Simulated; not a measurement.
## SiH3I (SiIH3): methods side by side

SiH3I has 5 atoms, charge 0, and is taken as a singlet. As SMILES, `[H][Si]([H])([H])I`. The coordinates come from a GFN2-xTB relaxation.

```xyz
5

Si   -0.0011    0.0027   -0.2523
I     0.0128   -0.0213    2.2096
H     1.3926    0.0112   -0.6615
H    -0.7063    1.2129   -0.6371
H    -0.6981   -1.2055   -0.6587
```

Each level gives the energy change with the Si1–H5 bond stretched from 1.453 to 1.816 Å (eV). The values are calculated.

| level | kind | program | value (eV) | less CCSDT/STO-3G | CPU time (all runs) |
| --- | --- | --- | --- | --- | --- |
| HF/STO-3G (restricted) | Hartree–Fock | unnamed code | 1.48 | +0.40 | 0.85 s |
| SVWN5/STO-3G (restricted) | LDA | unnamed code | 1.06 | -0.02 | 2.8 s |
| PBE/STO-3G (restricted) | GGA | unnamed code | 1.01 | -0.07 | 4.2 s |
| r2SCAN/STO-3G (restricted) | meta-GGA | unnamed code | 1.11 | +0.03 | 10 s |
| BHLYP/STO-3G (restricted) | global hybrid | unnamed code | 1.29 | +0.21 | 3.7 s |
| PBE0/STO-3G (restricted) | global hybrid | unnamed code | 1.16 | +0.08 | 4.2 s |
| wB97M-V/STO-3G (restricted) | range-separated hybrid | unnamed code | 1.21 | +0.13 | 58 s |
| RPA@PBE/STO-3G (restricted) | RPA | unnamed code | 1.04 | -0.04 | 5.8 s |
| MP2/STO-3G (restricted) | perturbation theory | unnamed code | 1.25 | +0.17 | 1 s |
| CCSDT/STO-3G (restricted) | coupled cluster or CI | unnamed code | 1.08 | 0.00 | 1.7 s |

CCSDT/STO-3G (restricted) is the highest level here, not the true value. All-electron rows without a relativistic Hamiltonian named are non-relativistic. The first shape isn't each level's own minimum. The values span 1.01 to 1.48 eV. All rows use very small basis sets, so none should be taken for the real molecule's value. In the correlated wave-function rows the outer d shell of I is correlated, in sets not made for it. In so small a basis fixed costs decide the times, and correlated methods can beat functionals. Times are those of the runs behind each value, whatever else they computed, on shared processors: orders of magnitude only.

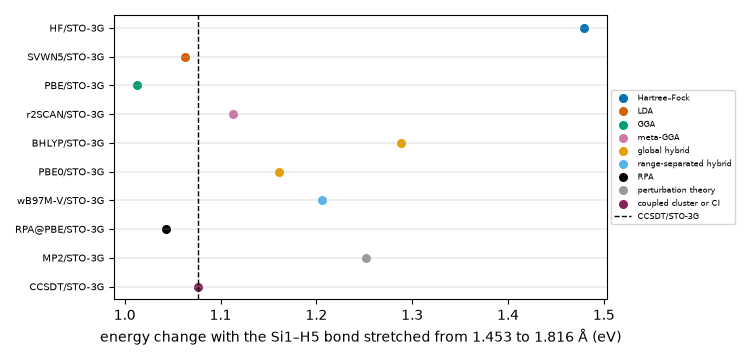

The values of the table, level by level.

Hardware for the timed runs behind this: one thread of Arm Neoverse V1. The hosts were shared with other jobs. The program was a development build.
